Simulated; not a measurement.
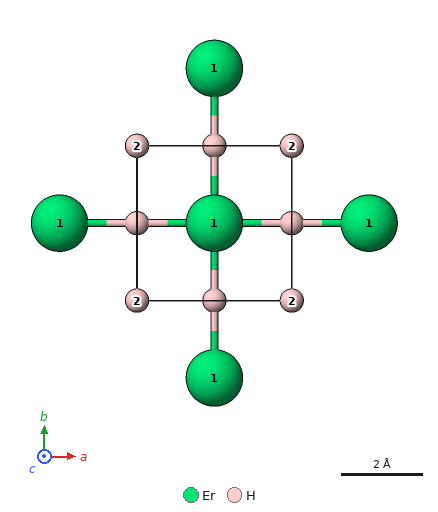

This is the input geometry for a relaxation of solid ErH₄ (a generated structure, set up in Pm-3m) (coarse preliminary run). Style: ball-and-stick. Shown: the cell of the calculation, along the c axis.

The calculation used DFT PBE, scalar-relativistic, plane waves, PAW; 4f electrons in the core of a trivalent norm-conserving potential.

Input file:
```yaml
crystal:
  lattice:
    - [3.83474177, 0.0, 0.0]
    - [0.0, 3.83474177, 0.0]
    - [0.0, 0.0, 3.83474177]
  atoms:
    - { symbol: Er, position: [0.5, 0.5, 0.5] }
    - { symbol: H, position: [0.0, 0.0, 0.0] }
    - { symbol: H, position: [0.5, 0.5, 0.0] }
    - { symbol: H, position: [0.5, 0.0, 0.5] }
    - { symbol: H, position: [0.0, 0.5, 0.5] }
basis:
  ecutwfc: 770
kpoints:
  mp_grid: { grid: [4, 4, 4] }
hamiltonian:
  xc: pbe
  pseudopotentials:
    kind: paw
    paw: { Er: "pseudopotentials/pbe/nc/lanthanide_3plus/Er.nc.paw" }
scf:
  occupations: { method: gaussian, width: 0.1 }
  lower_state_search: "off"
output:
  forces: true
  stress: true
  eigenvalues: true
relax:
  adjacent_minimum: "off"
  f_tol: 0.04
  max_steps: 70
  cell: { stress_tol: 0.4 }
```

Command:
```bash
dft run input.yaml --threads 1 --pin off --max-ram 2560MiB --backend cpu --events-out ev --progress --plain --runs-dir out
```

Where does the relaxation end?

The energy falls by 58.6 meV per atom in 2 accepted moves (3 points after the start). All forces vanish by symmetry, so only the cell relaxes. Pressure: 9.50 GPa at the start and 0.31 GPa at the end. The SCF was repeated once at an unchanged geometry on a basis and grid sized afresh for the cell, which shifted the energy by 0.4 meV per atom at most. The atoms keep their places relative to the cell (all moves are under 0.005 Å). The drawn cell changes as follows: a = b = c 3.835 → 4.063 Å (+6.0 %); the volume changes by +19.0 %. Near-neighbour distances that change, for instance: Er1–H3 1.917 → 2.032 Å. The space group stays Pm-3m (No. 221).

Step by step:

```csv
step,"E − E(0), meV/atom","pressure, GPa","volume, Å³/atom",note
0,0.00,9.50,11.278,
1,-55.87,1.57,13.009,
2,-58.12,0.24,13.417,
3,-58.55,0.31,13.417,"same geometry, new basis"
```

The structure at the end:

```xyz
5
Lattice="4.0632 0.0000 0.0000 0.0000 4.0632 0.0000 0.0000 0.0000 4.0632" Properties=species:S:1:pos:R:3 pbc="T T T"
Er    2.0316    2.0316    2.0316
H     0.0000    0.0000    0.0000
H     2.0316    2.0316    0.0000
H     2.0316    0.0000    2.0316
H     0.0000    2.0316    2.0316
```

After the run, drawn alike:

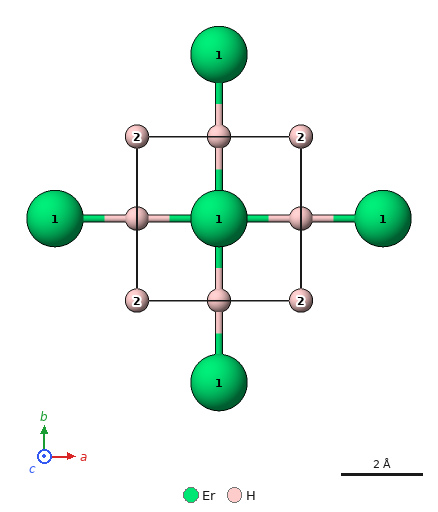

Limits of the set-up: the k-point mesh may be coarse for a cell with partly filled bands.

Cost: the PBE cell relaxation behind this (5 atoms in its input) took 5.4 s (wall time) on one thread of Arm Neoverse V2, with a peak memory of 0.3 GiB. The host was shared, and the program was a development build.
